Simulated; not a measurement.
# Electrostatic potential of Nb(100)-p(2x2)-H, hollow site

A slab of Nb(100)-p(2x2)-H, hollow site between vacuum on both sides (PBEsol, 10 × 10 k-points in the plane). The curve is the electrostatic potential energy of an electron, averaged over planes parallel to the surface; zero is the Fermi level.

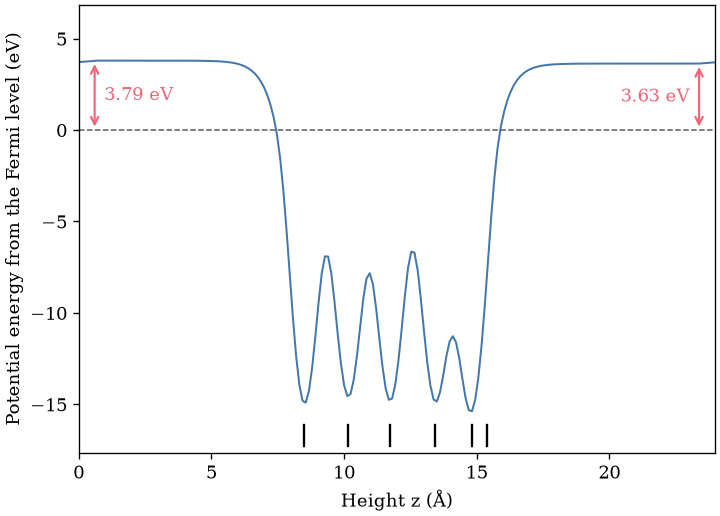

Away from the slab the potential is flat, and its height above the Fermi level is the work function: 3.63 eV on the upper face and 3.79 eV on the lower one. The difference of 0.16 eV is the step that the slab's dipole makes between its two sides. The ticks at the foot mark the six atomic layers, 6.9 Å from the first to the last. Near the atoms the curve depends on how their cores are smoothed; only its flat parts count here. With so few layers the work function can still change by about a tenth of an eV as the slab grows.

Values given without a source come from calculations.

Run time: 4.5 min on 4 threads of Intel Xeon 6975P-C (Granite Rapids), shared host (SCF and DOS, PBEsol, Nb20H, 21 atoms, k-mesh 10×10×1, cutoff 600 eV).
